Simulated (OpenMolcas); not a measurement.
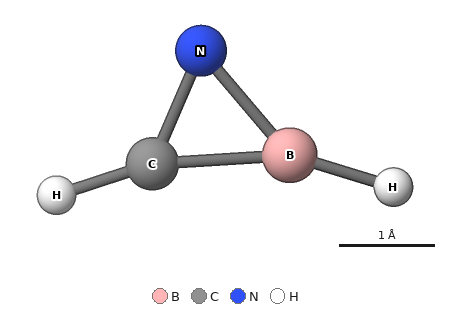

*The starting structure (ball-and-stick view, seen on its broad side).*

Bond lengths as drawn: B–C 1.46 Å, B–H 1.15 Å, B–N 1.44 Å, C–H 1.07 Å and C–N 1.30 Å.

Geometry relaxation, with input and output: CH2BN (part 1 of 4)

CH2BN, computed with HF/3-21G, RHF (OpenMolcas 26.06).

The geometry comes from this level: GFN2-xTB.

Output:
```
--- Start Module: gateway ---

                                              &GATEWAY

                       available to each process: 1.9 GB of memory, 1 thread

++    Symmetry information:
      ---------------------

                    Character Table for C1

                             E
                    a        1  x, y, xy, Rz, z, xz, Ry, yz, Rx, I
--

++    Basis set information:
      ----------------------

      Basis set label: B.3-21G.........

      Electronic valence basis set:
      ------------------
      Associated Effective Charge   5.000000 au
      Associated Actual Charge      5.000000 au
      Nuclear Model: Point charge

      Shell  nPrim  nBasis  Cartesian Spherical Contaminant
         s       6       3        X
         p       3       2        X

      Basis set label: C.3-21G.........

      Electronic valence basis set:
      ------------------
      Associated Effective Charge   6.000000 au
      Associated Actual Charge      6.000000 au
      Nuclear Model: Point charge

      Shell  nPrim  nBasis  Cartesian Spherical Contaminant
         s       6       3        X
         p       3       2        X

      Basis set label: N.3-21G.........

      Electronic valence basis set:
      ------------------
      Associated Effective Charge   7.000000 au
      Associated Actual Charge      7.000000 au
      Nuclear Model: Point charge

      Shell  nPrim  nBasis  Cartesian Spherical Contaminant
         s       6       3        X
         p       3       2        X

      Basis set label: H.3-21G.........

      Electronic valence basis set:
      ------------------
      Associated Effective Charge   1.000000 au
      Associated Actual Charge      1.000000 au
      Nuclear Model: Point charge

      Shell  nPrim  nBasis  Cartesian Spherical Contaminant
         s       3       2        X
--

++    Molecular structure info:
      -------------------------

                    ************************************************
                    **** Cartesian Coordinates / bohr, angstrom ****
                    ************************************************

     Center  Label                x              y              z                     x              y              z
        1      B1              -1.313700      -0.238842      -0.499814             -0.695180      -0.126390      -0.264490
        2      C2               1.156021       0.567882       0.413774              0.611740       0.300510       0.218960
        3      N3               0.692849      -1.845525       0.414058              0.366640      -0.976610       0.219110
        4      H4              -3.319852      -0.107147      -1.304856             -1.756790      -0.056700      -0.690500
        5      H5               2.784682       1.623615       0.976818              1.473590       0.859180       0.516910

                    ***************************************
                    *    InterNuclear Distances / bohr    *
                    ***************************************

               1 B1            2 C2            3 N3            4 H4            5 H5
    1 B1       0.000000
    2 C2       2.754082        0.000000
    3 N3       2.728155        2.457450        0.000000
    4 H4       2.165660        4.841776        4.698765        0.000000
    5 H5       4.737712        2.020922        4.089914        6.742915        0.000000

                    *******************************************
                    *    InterNuclear Distances / angstrom    *
                    *******************************************

               1 B1            2 C2            3 N3            4 H4            5 H5
    1 B1       0.000000
    2 C2       1.457397        0.000000
    3 N3       1.443677        1.300427        0.000000
    4 H4       1.146018        2.562157        2.486479        0.000000
    5 H5       2.507089        1.069426        2.164289        3.568197        0.000000

                    **************************************
                    *    Valence Bond Angles / degree    *
                    **************************************
                          Atom centers                 Phi
                      2 C2       1 B1       3 N3        53.26
                      2 C2       1 B1       4 H4       159.42
                      3 N3       1 B1       4 H4       147.32
                      1 B1       2 C2       3 N3        62.83
                      1 B1       2 C2       5 H5       165.50
                      3 N3       2 C2       5 H5       131.67
                      1 B1       3 N3       2 C2        63.91

           ***************************************************************
           *              Valence Dihedral Angles / degree               *
           ***************************************************************
                    Atom centers                       Phi1     Phi2     Theta
           3 N3       1 B1       2 C2       5 H5         53.26   165.50  -179.97
           4 H4       1 B1       2 C2       5 H5        159.42   165.50     0.26
           3 N3       2 C2       1 B1       4 H4         62.83   159.42  -179.77
           2 C2       3 N3       1 B1       4 H4         63.91   147.32   179.85
           1 B1       3 N3       2 C2       5 H5         63.91   131.67   179.99
--

            Nuclear Potential Energy             51.73485690 au

--- Stop Module: gateway /rc=_RC_ALL_IS_WELL_ ---

>>> EXPORT MOLCAS_MAXITER = 40

--- Start Module: seward ---

                                              &SEWARD

                       available to each process: 1.9 GB of memory, 1 thread

               SEWARD will generate:
                  Multipole Moment integrals up to order  2
                  Kinetic Energy integrals
                  Nuclear Attraction integrals (point charge)
                  One-Electron Hamiltonian integrals
                  Velocity integrals
                  Orbital angular momentum around (  0.2196  -0.5158   0.1263 )
                  Velocity quadrupole around (  0.2196  -0.5158   0.1263 )
                  RI decomposed two-electron repulsion integrals stored Cholesky style
                   - acCD auxiliary basis
                   - CD Threshold:   1.00E-04

                   Integrals are discarded if absolute value <: 1.00E-14
                   Integral cutoff threshold is set to       <: 1.00E-16

            Nuclear Potential Energy             51.73485690 au

      Basis set specifications :
      Symmetry species         a
      Basis functions           31

--- Stop Module: seward /rc=_RC_ALL_IS_WELL_ ---

--- Start Module: scf ---

                                                &SCF

                       available to each process: 1.9 GB of memory, 1 thread

++    Input section:
      --------------

      Header of the integral files:

      Cartesian coordinates in angstrom:
      -----------------------------------------------------
      No.  Label        X            Y            Z
      -----------------------------------------------------
       1   B1        -0.69518000  -0.12639000  -0.26449000
       2   C2         0.61174000   0.30051000   0.21896000
       3   N3         0.36664000  -0.97661000   0.21911000
       4   H4        -1.75679000  -0.05670000  -0.69050000
       5   H5         1.47359000   0.85918000   0.51691000
      -----------------------------------------------------
      Nuclear repulsion energy =   51.73485690
--

++    Orbital specifications:
      -----------------------

      Symmetry species               1
                                     a
      Frozen orbitals                0
      Occupied orbitals             10
      Secondary orbitals            21
      Deleted orbitals               0
      Total number of orbitals      31
      Number of basis functions     31
--

      Molecular charge                           0.000

++    Optimization specifications:
      ----------------------------

      SCF Algorithm: LK-RI/DF
      LK screening threshold:                     4.50E-02
      Local-Exchange (LK) algorithm.
       - the density matrix is decomposed
      The actual AO density is used
      Number of density matrices in core                 5
      Maximum number of NDDO SCF iterations            400
      Maximum number of HF SCF iterations              400
      Threshold for SCF energy change             1.00E-09
      Threshold for density matrix                1.00E-04
      Threshold for Fock matrix                   1.50E-04
      Threshold for linear dependence             1.00E-09
      Threshold at which DIIS is turned on        1.50E-01
      Maximum depth in the DIIS procedure                5
      Maximum depth in the BFGS Hessian update          30
      Threshold at which QNR/C2DIIS is turned on  7.50E-02
      Threshold for Norm(delta) (QNR/C2DIIS)      1.00E-03
      All orbitals punched on: SCFORB
--

      Input vectors read from INPORB
      Orbital file label: *Guess orbitals

++ Convergence information
                                   SCF        iterations: Energy and convergence statistics

Iter     Tot. SCF        One-elec.       Two-elec.     Energy      Max Dij or  Max Fij      DNorm      TNorm      AccCon     Time
         Energy          Energy          Energy        Change      Delta Norm                                                in Sec.
   1  -117.048347532  -258.417892113    89.634687685   0.00E+00    4.49E-01*   1.85E-01*    4.96E+00   5.64E+01   None         0.
   2  -117.340678063  -259.544273864    90.468738906  -2.92E-01*   3.37E-01*   1.11E-01*    5.66E+00   5.67E+01   EDIIS        0.
   3  -117.382466377  -260.416564054    91.299240782  -4.18E-02*   8.64E-02*   6.16E-02*    5.53E+00   5.69E+01   EDIIS        0.
   4  -117.425008506  -259.753211315    90.593345913  -4.25E-02*   5.40E-03*   1.10E-02*    5.65E+00   5.67E+01   c2DIIS       0.
   5  -117.427745820  -259.923128466    90.760525751  -2.74E-03*   2.75E-03*   8.49E-04*    5.64E+00   5.68E+01   QNRc2DIIS    0.
   6  -117.427767558  -259.917237152    90.754612698  -2.17E-05*   2.16E-03*   4.58E-04*    5.64E+00   5.68E+01   QNRc2DIIS    0.
   7  -117.427772574  -259.919886373    90.757256904  -5.02E-06*   2.60E-04    1.50E-04*    5.64E+00   5.68E+01   QNRc2DIIS    0.
   8  -117.427772782  -259.919040129    90.756410452  -2.09E-07*   4.44E-04    8.89E-05     5.64E+00   5.68E+01   QNRc2DIIS    0.
   9  -117.427772975  -259.918396608    90.755766737  -1.93E-07*   2.67E-05    1.78E-05     5.64E+00   5.68E+01   QNRc2DIIS    0.
  10  -117.427772978  -259.918389941    90.755760067  -3.06E-09*   1.86E-05    5.97E-06     5.64E+00   5.68E+01   QNRc2DIIS    0.
  11  -117.427772979  -259.918402626    90.755772752  -5.70E-10    5.63E-06    1.42E-06     5.64E+00   5.68E+01   QNRc2DIIS    0.

       Convergence after  11 Iterations
--

 *****************************************************************************************************************************
 *                                             SCF/KS-DFT Program, Final results                                             *
 *                                                       Final Results                                                       *
 *****************************************************************************************************************************

::    Total SCF energy                               -117.4277729788
      One-electron energy                            -259.9184026258
      Two-electron energy                              90.7557727515
      Nuclear repulsion energy                         51.7348568955
      Kinetic energy (interpolated)                   117.2276250147
      Virial theorem                                    1.0017073447
      Total spin, S(S+1)                                0.0000000000
      Total spin, S                                     0.0000000000
      Max non-diagonal density matrix element           0.0000055801
      Max non-diagonal Fock matrix element              0.0000012018

      No orbitals printed

++    Molecular charges:
      ------------------

      Mulliken charges per centre
      ---------------------------

                B1      C2      N3      H4      H5
      Total    4.4718  6.3275  7.4686  0.9746  0.7574

      N-E      0.5282 -0.3275 -0.4686  0.0254  0.2426

      Total electronic charge=   20.000000

      Total            charge=   -0.000000
--

++    Molecular properties:
      ---------------------

      Charge (e):
                      =   -0.0000
      Dipole Moment (debye):
      Origin of the operator (angstrom)=    0.1162   -0.2729    0.0668
                   X= -5.4033E-02               Y=  1.9945E+00               Z= -1.7168E-01           Total=  2.0026E+00
      Quadrupole Moment (debye*angstrom):
      Origin of the operator (angstrom)=    0.1162   -0.2729    0.0668
                  XX= -1.6447E+01              XY=  2.1066E+00              XZ=  9.9493E-02              YY= -2.0301E+01
                  YZ=  1.0741E+00              ZZ= -1.7151E+01
      In traceless form (debye*angstrom)
                  XX=  2.2788E+00              XY=  3.1600E+00              XZ=  1.4924E-01              YY= -3.5019E+00
                  YZ=  1.6112E+00              ZZ=  1.2231E+00
--

--- Stop Module: scf /rc=_RC_ALL_IS_WELL_ ---

--- Start Module: slapaf ---

                                              &SLAPAF

                       available to each process: 1.9 GB of memory, 1 thread

--- Stop Module: slapaf /rc=_RC_INVOKED_OTHER_MODULE_ ---

--- Start Module: alaska ---

                                              &ALASKA

                       available to each process: 1.9 GB of memory, 1 thread

                     Threshold for contributions to the gradient: 1.000E-07

                    ********************************************
                    * Symmetry Adapted Cartesian Displacements *
                    ********************************************

           Irreducible representation : a
           Basis function(s) of irrep: x, y, xy, Rz, z, xz, Ry, yz, Rx, I

 Basis Label        Type   Center Phase
   1   B1           x         1     1
   2   B1           y         1     1
   3   B1           z         1     1
   4   C2           x         2     1
   5   C2           y         2     1
   6   C2           z         2     1
   7   N3           x         3     1
   8   N3           y         3     1
   9   N3           z         3     1
  10   H4           x         4     1
  11   H4           y         4     1
  12   H4           z         4     1
  13   H5           x         5     1
  14   H5           y         5     1
  15   H5           z         5     1

                     No automatic utilization of translational and rotational invariance of the energy is employed.

 RI-ERI gradients!

 **************************************************
 *              Molecular gradients               *
 **************************************************

  Irreducible representation: a
 ------------------------------------------------------------------------------------------
                              X                       Y                       Z
 ------------------------------------------------------------------------------------------
  B1               -5.78639531217817E-03   -1.01779965647442E-02   -1.37792611518561E-03
  C2               -3.61209351007963E-03   -1.60657012090173E-02   -2.69857615544433E-04
  N3               -5.65022661427328E-03    2.45149292819526E-02   -4.11282197012097E-03
  H4                1.23931226272056E-02    6.31473963453699E-04    4.78486552933965E-03
  H5                2.65559280933569E-03    1.09729452835317E-03    9.75740171518358E-04
 ------------------------------------------------------------------------------------------

--- Stop Module: alaska /rc=_RC_ALL_IS_WELL_ ---

--- Start Module: slapaf ---

                                              &SLAPAF

                       available to each process: 1.9 GB of memory, 1 thread

++       Slapaf input parameters:
         ------------------------
```

Run time: the OpenMolcas run behind this (5 atoms in its input) needed 8.4 s (wall time) on one thread of Arm Neoverse V1. The command was `pymolcas job.inp > job.log`. The host was shared, so the time is rough.
